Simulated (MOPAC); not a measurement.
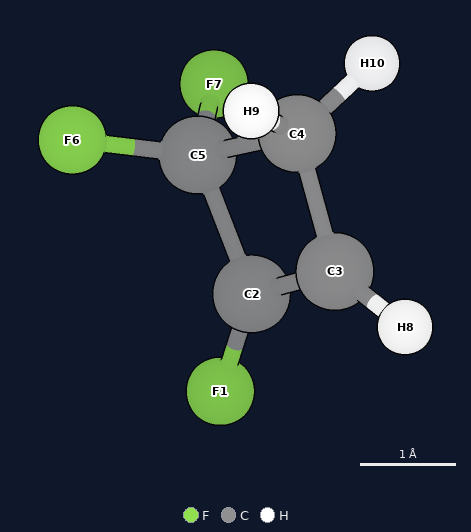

The structure as given in the input (ball-and-stick view, seen at a tilt; atoms are numbered from 1 in the order of the input).

**Geometry relaxation, with input and output: C₄H₃F₃ (charge +1)**

C₄H₃F₃, charge +1, multiplicity 2, computed with AM1, unrestricted (MOPAC 23.2.5).

The starting geometry was optimised with AM1.

**The input (mol.mop)**
```
AM1 DISP DOUBLET GNORM=0.05 CHARGE=1 CYCLES=300 THREADS=1 AUX(PRECISION=6)
optimise of C4H3F3

F -1.913588 1 -1.530920 1 0.098933 1
C -0.802753 1 -0.816968 1 0.107263 1
C 0.484257 1 -0.998413 1 0.504869 1
C 0.946649 1 0.384630 1 0.090748 1
C -0.552677 1 0.647977 1 -0.392527 1
F -1.235814 1 1.648597 1 0.231203 1
F -0.738840 1 0.898366 1 -1.719035 1
H 1.043000 1 -1.805119 1 0.957406 1
H 1.257229 1 1.046828 1 0.924452 1
H 1.681192 1 0.406733 1 -0.739903 1
```

Launch command:
```bash
mopac mol.mop
```

**The program's output**
```
MOPAC v23.2.5
AM1 CALCULATION RESULTS

 *  AM1        - The AM1 Hamiltonian to be used
 *  DOUBLET    - SPIN STATE DEFINED AS A DOUBLET
 *
 *
 *
 *                 CHARGE ON SYSTEM = +1
 *
 *
 *
 *  THREADS=1  - MULTI-THREADING NOT USED
 *  CYCLES=    - DO A MAXIMUM OF 300 STEPS
 *  GNORM      - EXIT WHEN GRADIENT NORM DROPS BELOW 0.050
 *  AUX        - OUTPUT AUXILIARY INFORMATION
 *  DISP       - PRINT DISPERSION AND HYDROGEN BOND ENERGIES
AM1 DISP DOUBLET GNORM=0.05 CHARGE=1 CYCLES=300 THREADS=1 AUX(PRECISION=6)
 optimise of C4H3F3

   ATOM   CHEMICAL          X               Y               Z
  NUMBER   SYMBOL      (ANGSTROMS)     (ANGSTROMS)     (ANGSTROMS)

     1       F         -1.91358800  *  -1.53092000  *   0.09893300  *
     2       C         -0.80275300  *  -0.81696800  *   0.10726300  *
     3       C          0.48425700  *  -0.99841300  *   0.50486900  *
     4       C          0.94664900  *   0.38463000  *   0.09074800  *
     5       C         -0.55267700  *   0.64797700  *  -0.39252700  *
     6       F         -1.23581400  *   1.64859700  *   0.23120300  *
     7       F         -0.73884000  *   0.89836600  *  -1.71903500  *
     8       H          1.04300000  *  -1.80511900  *   0.95740600  *
     9       H          1.25722900  *   1.04682800  *   0.92445200  *
    10       H          1.68119200  *   0.40673300  *  -0.73990300  *

          CARTESIAN COORDINATES

    NO.       ATOM           X           Y           Z

     1         F         -1.9136     -1.5309      0.0989
     2         C         -0.8028     -0.8170      0.1073
     3         C          0.4843     -0.9984      0.5049
     4         C          0.9466      0.3846      0.0907
     5         C         -0.5527      0.6480     -0.3925
     6         F         -1.2358      1.6486      0.2312
     7         F         -0.7388      0.8984     -1.7190
     8         H          1.0430     -1.8051      0.9574
     9         H          1.2572      1.0468      0.9245
    10         H          1.6812      0.4067     -0.7399

           Empirical Formula: C4 H3 F3  =    10 atoms

      MOLECULAR POINT GROUP   :   Cs

 DOUBLET STATE CALCULATION

          UHF CALCULATION, NO. OF ALPHA ELECTRONS =   20
                           NO. OF BETA  ELECTRONS =   19

          Geometry optimization using EF

          DIAGONAL MATRIX USED AS START HESSIAN
```

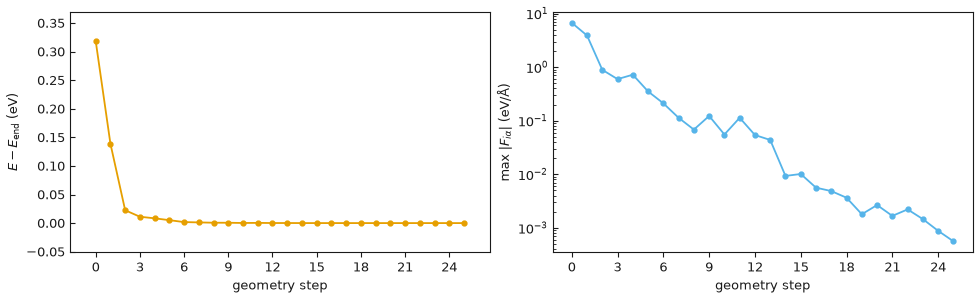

Progress of the relaxation, step by step (steps are counted from 0).

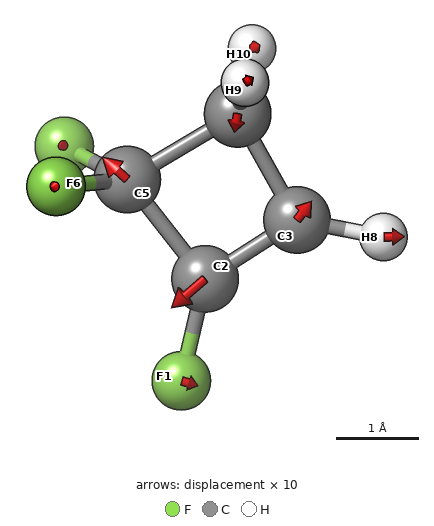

The starting structure with the displacements as red arrows, magnified 10 times (ball-and-stick view, seen at a tilt). The two geometries are laid on each other by the best rigid fit. The energy falls by 0.319 eV in 25 geometry steps. The largest force component goes from 6.7 to 0.00056 eV/Å. C2 moves most after the best rigid fit: 0.057 Å. Largest moves by element: C 0.057 Å, H 0.027 Å, F 0.023 Å. Among the contacts that change: C2–C3 1.359 → 1.445 Å, C2–C5 1.568 → 1.615 Å, F1–C2 1.321 → 1.277 Å, C3–C4 1.516 → 1.485 Å. Among the angles that change: F1–C2–C5 129.6° → 133.8°, C3–C4–C5 86.9° → 90.8°, H9–C4–H10 111.4° → 108.3°. (Atoms are counted from 1 in the order of the input.)

```
 CYCLE:     1 TIME:   0.008 TIME LEFT:  2.00D  GRAD.:   211.237 HEAT:  131.5853
 CYCLE:     2 TIME:   0.008 TIME LEFT:  2.00D  GRAD.:   144.190 HEAT:  127.4398
 CYCLE:     3 TIME:   0.008 TIME LEFT:  2.00D  GRAD.:    38.393 HEAT:  124.7574
 CYCLE:     4 TIME:   0.008 TIME LEFT:  2.00D  GRAD.:    30.837 HEAT:  124.4943
 CYCLE:     5 TIME:   0.004 TIME LEFT:  2.00D  GRAD.:    26.826 HEAT:  124.4311
 CYCLE:     6 TIME:   0.004 TIME LEFT:  2.00D  GRAD.:    20.141 HEAT:  124.3568
 CYCLE:     7 TIME:   0.004 TIME LEFT:  2.00D  GRAD.:     7.796 HEAT:  124.2788
 CYCLE:     8 TIME:   0.004 TIME LEFT:  2.00D  GRAD.:     5.523 HEAT:  124.2660
 CYCLE:     9 TIME:   0.004 TIME LEFT:  2.00D  GRAD.:     3.645 HEAT:  124.2533
 CYCLE:    10 TIME:   0.000 TIME LEFT:  2.00D  GRAD.:     5.648 HEAT:  124.2520
 CYCLE:    11 TIME:   0.004 TIME LEFT:  2.00D  GRAD.:     2.918 HEAT:  124.2428
 CYCLE:    12 TIME:   0.004 TIME LEFT:  2.00D  GRAD.:     5.323 HEAT:  124.2468
 CYCLE:    13 TIME:   0.000 TIME LEFT:  2.00D  GRAD.:     2.555 HEAT:  124.2409
 CYCLE:    14 TIME:   0.004 TIME LEFT:  2.00D  GRAD.:     2.295 HEAT:  124.2410
 CYCLE:    15 TIME:   0.000 TIME LEFT:  2.00D  GRAD.:     0.468 HEAT:  124.2390
 CYCLE:    16 TIME:   0.004 TIME LEFT:  2.00D  GRAD.:     0.561 HEAT:  124.2390
 CYCLE:    17 TIME:   0.004 TIME LEFT:  2.00D  GRAD.:     0.262 HEAT:  124.2388
 CYCLE:    18 TIME:   0.000 TIME LEFT:  2.00D  GRAD.:     0.219 HEAT:  124.2387
 CYCLE:    19 TIME:   0.004 TIME LEFT:  2.00D  GRAD.:     0.174 HEAT:  124.2386
 CYCLE:    20 TIME:   0.004 TIME LEFT:  2.00D  GRAD.:     0.088 HEAT:  124.2386
 CYCLE:    21 TIME:   0.000 TIME LEFT:  2.00D  GRAD.:     0.135 HEAT:  124.2386
 CYCLE:    22 TIME:   0.004 TIME LEFT:  2.00D  GRAD.:     0.081 HEAT:  124.2386
 CYCLE:    23 TIME:   0.004 TIME LEFT:  2.00D  GRAD.:     0.129 HEAT:  124.2386
 CYCLE:    24 TIME:   0.000 TIME LEFT:  2.00D  GRAD.:     0.064 HEAT:  124.2386
 CYCLE:    25 TIME:   0.004 TIME LEFT:  2.00D  GRAD.:     0.053 HEAT:  124.2386
 CYCLE:    26 TIME:   0.000 TIME LEFT:  2.00D  GRAD.:     0.035 HEAT:  124.2386

     GRADIENT =  0.03458 IS LESS THAN CUTOFF =  0.05000

 -------------------------------------------------------------------------------
 AM1 DISP DOUBLET GNORM=0.05 CHARGE=1 CYCLES=300 THREADS=1 AUX(PRECISION=6)
 optimise of C4H3F3

     GEOMETRY OPTIMISED USING EIGENVECTOR FOLLOWING (EF).
     SCF FIELD WAS ACHIEVED

                              AM1 CALCULATION

          FINAL HEAT OF FORMATION =        124.23857 KCAL/MOL =     519.81419 KJ/MOL

          TOTAL ENERGY            =     -46070.68974 KCAL/MOL = ELECTRONIC ENERGY + CORE-CORE REPULSION
          ENERGY OF ATOMS         =      46194.92831 KCAL/MOL
                              SUM =        124.23857 KCAL/MOL
          DISPERSION ENERGY       =          0.00000 KCAL/MOL
                              SUM =        124.23857 KCAL/MOL = FINAL HEAT OF FORMATION

          TOTAL ENERGY            =      -1997.81419 EV
          ELECTRONIC ENERGY       =      -5975.68468 EV
          CORE-CORE REPULSION     =       3977.87049 EV
          COSMO AREA              =        122.90 SQUARE ANGSTROMS
          COSMO VOLUME            =        111.09 CUBIC ANGSTROMS

          GRADIENT NORM           =          0.03458          =       0.01094 PER ATOM
          IONIZATION POTENTIAL    =         16.942426 EV
          ALPHA SOMO LUMO (EV)    =        -16.942 -7.574
          BETA  SOMO LUMO (EV)    =        -17.655 -8.809
          NO. OF ALPHA ELECTRONS  =         20
          NO. OF BETA  ELECTRONS  =         19
          MOLECULAR WEIGHT        =        108.0629         POINT GROUP:  Cs

          MOLECULAR DIMENSIONS (Angstroms)

            Atom       Atom       Distance
            H     8    F     6     4.23400
            F     1    H    10     4.17259
            H     9    F     7     2.75838

          SCF CALCULATIONS        =         33

          WALL-CLOCK TIME         =      0.102 SECONDS
          COMPUTATION TIME        =      0.097 SECONDS

   ATOM   CHEMICAL          X               Y               Z
  NUMBER   SYMBOL      (ANGSTROMS)     (ANGSTROMS)     (ANGSTROMS)

     1       F         -1.90223546  *  -1.54894667  *   0.10908309  *
     2       C         -0.85557539  *  -0.81793840  *   0.09411257  *
     3       C          0.51633070  *  -0.99544411  *   0.51185018  *
     4       C          0.92992146  *   0.36743819  *   0.09320277  *
     5       C         -0.54904528  *   0.68677418  *  -0.40658610  *
     6       F         -1.23601101  *   1.65470330  *   0.23778653  *
     7       F         -0.73468966  *   0.89890727  *  -1.72739890  *
     8       H          1.06252104  *  -1.82496421  *   0.96950026  *
     9       H          1.27400932  *   1.03854857  *   0.92559416  *
    10       H          1.69527262  *   0.40277872  *  -0.72812160  *

                             CARTESIAN COORDINATES

   1    F       -1.902235459    -1.548946667     0.109083091
   2    C       -0.855575387    -0.817938402     0.094112571
   3    C        0.516330704    -0.995444112     0.511850177
   4    C        0.929921463     0.367438192     0.093202775
   5    C       -0.549045283     0.686774184    -0.406586104
   6    F       -1.236011010     1.654703297     0.237786535
   7    F       -0.734689662     0.898907268    -1.727398897
   8    H        1.062521037    -1.824964208     0.969500257
   9    H        1.274009318     1.038548569     0.925594160
  10    H        1.695272616     0.402778724    -0.728121603

           Empirical Formula: C4 H3 F3  =    10 atoms

      MOLECULAR POINT GROUP   :   Cs

          ALPHA EIGENVALUES
 -59.16777 -56.62207 -54.19304 -44.30384 -32.97031 -32.05791 -27.33473 -25.47080
 -24.87149 -24.72937 -23.65295 -22.76605 -21.59002 -20.50427 -20.44379 -20.13251
 -19.69341 -18.74717 -17.75548 -16.94243  -7.57404  -5.24591  -4.38922  -3.78193
  -3.15899  -2.61335  -2.22987  -1.97654  -1.43381  -1.34707  -1.34319

           BETA EIGENVALUES
 -58.59851 -56.62440 -54.20011 -43.75944 -32.55848 -31.75902 -27.07988 -25.38847
 -24.56726 -24.33985 -22.85593 -22.70352 -21.49997 -20.33783 -20.27477 -19.80900
 -19.67514 -18.69082 -17.65468  -8.80906  -5.75651  -4.99900  -4.19589  -3.65401
  -2.91294  -2.31682  -2.14330  -1.86382  -1.38170  -1.32464  -1.23772

              NET ATOMIC CHARGES AND DIPOLE CONTRIBUTIONS

  ATOM NO.   TYPE          CHARGE      No. of ELECS.   s-Pop       p-Pop
    1          F           0.120792        6.8792     1.89322     4.98599
    2          C           0.166993        3.8330     1.32609     2.50692
    3          C           0.066260        3.9337     1.31294     2.62080
    4          C          -0.233185        4.2332     1.25674     2.97644
    5          C           0.321098        3.6789     1.22752     2.45138
    6          F          -0.068952        7.0690     1.92089     5.14806
    7          F          -0.068954        7.0690     1.92089     5.14806
    8          H           0.246590        0.7534     0.75341
    9          H           0.224684        0.7753     0.77532
   10          H           0.224673        0.7753     0.77533
 DIPOLE           X         Y         Z       TOTAL
 POINT-CHG.     4.669    -3.102     2.382     6.091
 HYBRID        -0.414    -0.554     0.107     0.700
 SUM            4.255    -3.655     2.490     6.137

          ATOMIC ORBITAL ELECTRON POPULATIONS

     Atom    s        px        py        pz
    1  F   1.89322   1.49962   1.71536   1.77101
    2  C   1.32609   0.82005   0.93199   0.75488
    3  C   1.31294   0.89762   0.99273   0.73045
    4  C   1.25674   0.97317   0.92218   1.08109
    5  C   1.22752   0.88829   0.78593   0.77717
    6  F   1.92089   1.76595   1.57460   1.80751
    7  F   1.92089   1.93303   1.91997   1.29507
    8  H   0.75341
    9  H   0.77532
   10  H   0.77533

                    (SZ)    =    0.500000
                    (S**2)  =    0.757250

          ATOMIC ORBITAL SPIN POPULATIONS

    Atom   Total    s     px     py     pz
         Atomic
    1  F  0.1440  0.003  0.001  0.019  0.121
    2  C  0.2954  0.017  0.010  0.043  0.226
    3  C  0.5754  0.030  0.042  0.085  0.419
    4  C -0.0352 -0.006 -0.008 -0.025  0.003
    5  C -0.0229 -0.002 -0.005 -0.014 -0.002
    6  F -0.0019 -0.000 -0.000 -0.002  0.000
    7  F -0.0020 -0.000 -0.001 -0.002  0.001
    8  H -0.0287 -0.029
    9  H  0.0380  0.038
   10  H  0.0380  0.038

 *                    *
 * JOB ENDED NORMALLY *
 *                    *

 TOTAL JOB TIME:             0.10 SECONDS

 == MOPAC DONE ==
```

**Trajectory as extended XYZ (Å, eV, eV/Å), 11 of the 26 frames kept, from step=0 to step=25**
```
10
Properties=species:S:1:pos:R:3:forces:R:3 step=0 energy=5.70608
F    -1.9136   -1.5309    0.0989    2.0347   1.1311   0.0829
C    -0.8028   -0.8170    0.1073   -6.7330  -1.0667  -1.3045
C     0.4843   -0.9984    0.5049    4.6439   0.0526   1.1645
C     0.9466    0.3846    0.0907   -0.9002  -0.9523   0.1361
C    -0.5527    0.6480   -0.3925   -0.1860   1.9224  -0.7879
F    -1.2358    1.6486    0.2312    0.1733  -0.5116  -0.0390
F    -0.7388    0.8984   -1.7190    0.0573  -0.3339   0.4233
H     1.0430   -1.8051    0.9574    0.3186  -0.4683   0.2607
H     1.2572    1.0468    0.9245    0.2403   0.1983   0.2527
H     1.6812    0.4067   -0.7399    0.3512   0.0283  -0.1887
10
Properties=species:S:1:pos:R:3:forces:R:3 step=2 energy=5.40999
F    -1.9097   -1.5367    0.1042    0.2475   0.0651   0.0092
C    -0.8550   -0.8124    0.0853    0.3446  -0.3640   0.3377
C     0.5320   -0.9831    0.5145   -0.8916  -0.7127  -0.0301
C     0.9320    0.3611    0.0965    0.3139   0.7681  -0.2058
C    -0.5484    0.6786   -0.4024   -0.0056  -0.0118  -0.2543
F    -1.2340    1.6432    0.2391   -0.1571   0.2906   0.1746
F    -0.7376    0.8925   -1.7229    0.0410   0.0597  -0.1162
H     1.0537   -1.8263    0.9728    0.0820   0.0042   0.0294
H     1.2615    1.0494    0.9290    0.0602  -0.1059  -0.1424
H     1.6867    0.4069   -0.7432   -0.0350   0.0068   0.1979
10
Properties=species:S:1:pos:R:3:forces:R:3 step=5 energy=5.39262
F    -1.9033   -1.5384    0.1053   -0.1609  -0.1866   0.0251
C    -0.8537   -0.8183    0.0935    0.2280   0.1104   0.0027
C     0.5214   -0.9925    0.5123   -0.1730  -0.2768   0.0790
C     0.9290    0.3652    0.0935    0.1895   0.3071  -0.0790
C    -0.5487    0.6862   -0.4095    0.1147  -0.2339   0.2810
F    -1.2345    1.6464    0.2409   -0.1231   0.2068   0.0734
F    -0.7358    0.8945   -1.7245   -0.0468   0.0904  -0.3522
H     1.0578   -1.8285    0.9767   -0.0115   0.0987  -0.0476
H     1.2650    1.0476    0.9258    0.0076  -0.1003  -0.0920
H     1.6900    0.4074   -0.7359   -0.0245  -0.0158   0.1095
10
Properties=species:S:1:pos:R:3:forces:R:3 step=8 energy=5.38813
F    -1.9035   -1.5436    0.1076    0.0102  -0.0335   0.0070
C    -0.8529   -0.8185    0.0928   -0.0486   0.0082   0.0088
C     0.5181   -0.9957    0.5131   -0.0026   0.0033  -0.0145
C     0.9308    0.3674    0.0921   -0.0424   0.0331   0.0683
C    -0.5486    0.6851   -0.4065    0.0081  -0.0259  -0.0542
F    -1.2353    1.6509    0.2400   -0.0281   0.0437   0.0092
F    -0.7355    0.8974   -1.7276    0.0000   0.0101   0.0155
H     1.0591   -1.8264    0.9742    0.0207   0.0066   0.0002
H     1.2671    1.0442    0.9245    0.0252  -0.0355  -0.0181
H     1.6915    0.4064   -0.7306    0.0575  -0.0102  -0.0222
10
Properties=species:S:1:pos:R:3:forces:R:3 step=10 energy=5.38768
F    -1.9026   -1.5481    0.1094    0.0130   0.0065  -0.0011
C    -0.8552   -0.8178    0.0933    0.0196  -0.0400   0.0149
C     0.5174   -0.9964    0.5118   -0.0553   0.0543  -0.0179
C     0.9293    0.3678    0.0928    0.0331  -0.0226   0.0016
C    -0.5488    0.6857   -0.4072    0.0021  -0.0018   0.0253
F    -1.2349    1.6536    0.2380   -0.0230   0.0221   0.0163
F    -0.7347    0.8996   -1.7269   -0.0071   0.0013  -0.0535
H     1.0607   -1.8255    0.9727    0.0133  -0.0050  -0.0016
H     1.2699    1.0410    0.9251    0.0111  -0.0104  -0.0015
H     1.6947    0.4047   -0.7290   -0.0066  -0.0043   0.0176
10
Properties=species:S:1:pos:R:3:forces:R:3 step=12 energy=5.38760
F    -1.9022   -1.5495    0.1102    0.0151   0.0086  -0.0084
C    -0.8551   -0.8187    0.0931   -0.0417   0.0099   0.0065
C     0.5160   -0.9955    0.5122    0.0080   0.0129  -0.0147
C     0.9299    0.3670    0.0933   -0.0231   0.0128  -0.0155
C    -0.5494    0.6872   -0.4072    0.0357  -0.0541  -0.0294
F    -1.2349    1.6544    0.2382   -0.0283   0.0290   0.0144
F    -0.7347    0.8999   -1.7282    0.0015  -0.0027   0.0221
H     1.0614   -1.8246    0.9700    0.0126  -0.0163   0.0119
H     1.2711    1.0393    0.9251    0.0140   0.0059   0.0180
H     1.6955    0.4039   -0.7273    0.0063  -0.0062  -0.0047
10
Properties=species:S:1:pos:R:3:forces:R:3 step=15 energy=5.38751
F    -1.9021   -1.5495    0.1098   -0.0025   0.0004  -0.0053
C    -0.8556   -0.8182    0.0933    0.0005   0.0036   0.0101
C     0.5161   -0.9953    0.5118    0.0042  -0.0087  -0.0010
C     0.9298    0.3673    0.0930   -0.0082   0.0031   0.0052
C    -0.5491    0.6866   -0.4070    0.0003   0.0010  -0.0069
F    -1.2352    1.6548    0.2380   -0.0052  -0.0016  -0.0006
F    -0.7347    0.8995   -1.7276   -0.0009  -0.0011  -0.0004
H     1.0618   -1.8248    0.9702    0.0000   0.0022  -0.0010
H     1.2718    1.0388    0.9257    0.0080   0.0029   0.0056
H     1.6958    0.4034   -0.7274    0.0038  -0.0018  -0.0059
10
Properties=species:S:1:pos:R:3:forces:R:3 step=18 energy=5.38750
F    -1.9021   -1.5491    0.1094    0.0002   0.0005  -0.0001
C    -0.8556   -0.8180    0.0939    0.0000  -0.0009  -0.0005
C     0.5163   -0.9955    0.5117   -0.0017   0.0019   0.0001
C     0.9299    0.3675    0.0932    0.0018  -0.0011  -0.0014
C    -0.5490    0.6868   -0.4069   -0.0014  -0.0007   0.0037
F    -1.2357    1.6548    0.2378   -0.0004  -0.0012  -0.0017
F    -0.7349    0.8990   -1.7276    0.0013   0.0009  -0.0013
H     1.0623   -1.8250    0.9695    0.0011  -0.0008   0.0011
H     1.2730    1.0385    0.9262    0.0017   0.0003  -0.0015
H     1.6958    0.4029   -0.7276   -0.0026   0.0010   0.0014
10
Properties=species:S:1:pos:R:3:forces:R:3 step=20 energy=5.38750
F    -1.9022   -1.5489    0.1091   -0.0005  -0.0017   0.0005
C    -0.8555   -0.8179    0.0941    0.0000   0.0003   0.0000
C     0.5164   -0.9955    0.5118    0.0008  -0.0016   0.0004
C     0.9300    0.3674    0.0932   -0.0020   0.0003   0.0011
C    -0.5490    0.6867   -0.4067    0.0005  -0.0005  -0.0027
F    -1.2359    1.6547    0.2377   -0.0002   0.0006   0.0009
F    -0.7349    0.8989   -1.7274    0.0016  -0.0002   0.0011
H     1.0625   -1.8251    0.9695   -0.0009   0.0016  -0.0003
H     1.2736    1.0384    0.9259    0.0009   0.0011   0.0007
H     1.6957    0.4029   -0.7277   -0.0002   0.0001  -0.0018
10
Properties=species:S:1:pos:R:3:forces:R:3 step=22 energy=5.38750
F    -1.9022   -1.5490    0.1091    0.0016   0.0002   0.0000
C    -0.8556   -0.8180    0.0941   -0.0008  -0.0004  -0.0001
C     0.5164   -0.9955    0.5118   -0.0007   0.0018  -0.0002
C     0.9299    0.3674    0.0932    0.0015   0.0010  -0.0008
C    -0.5490    0.6867   -0.4066   -0.0004   0.0013   0.0022
F    -1.2360    1.6547    0.2377    0.0005  -0.0014  -0.0005
F    -0.7348    0.8990   -1.7274    0.0002  -0.0005  -0.0018
H     1.0625   -1.8250    0.9695    0.0004  -0.0009   0.0006
H     1.2738    1.0386    0.9257   -0.0001  -0.0006  -0.0006
H     1.6955    0.4029   -0.7280   -0.0021  -0.0005   0.0011
10
Properties=species:S:1:pos:R:3:forces:R:3 step=25 energy=5.38749
F    -1.9022   -1.5489    0.1091    0.0006  -0.0004  -0.0002
C    -0.8556   -0.8179    0.0941    0.0004   0.0002   0.0004
C     0.5163   -0.9954    0.5119    0.0004   0.0000   0.0003
C     0.9299    0.3674    0.0932   -0.0003   0.0001   0.0002
C    -0.5490    0.6868   -0.4066   -0.0001   0.0001  -0.0002
F    -1.2360    1.6547    0.2378   -0.0005   0.0003  -0.0003
F    -0.7347    0.8989   -1.7274    0.0001  -0.0001   0.0001
H     1.0625   -1.8250    0.9695   -0.0003   0.0002   0.0001
H     1.2740    1.0385    0.9256    0.0000   0.0001   0.0001
H     1.6953    0.4028   -0.7281   -0.0002  -0.0003  -0.0004
```

**Results in brief**

- outcome: converged
- total energy: −73.418317 hartree
- dispersion energy: 0.000000 hartree
- heat of formation: 124.24 kcal/mol
- basis functions: 31
- largest force: 0.001 eV/Å
- ⟨S²⟩: 0.757
- hardware: 1 thread of Arm Neoverse V1, 24 GiB of memory available, shared host
- peak memory: 0.07 GiB

**Remarks**

MOPAC's energies along a path are heats of formation.
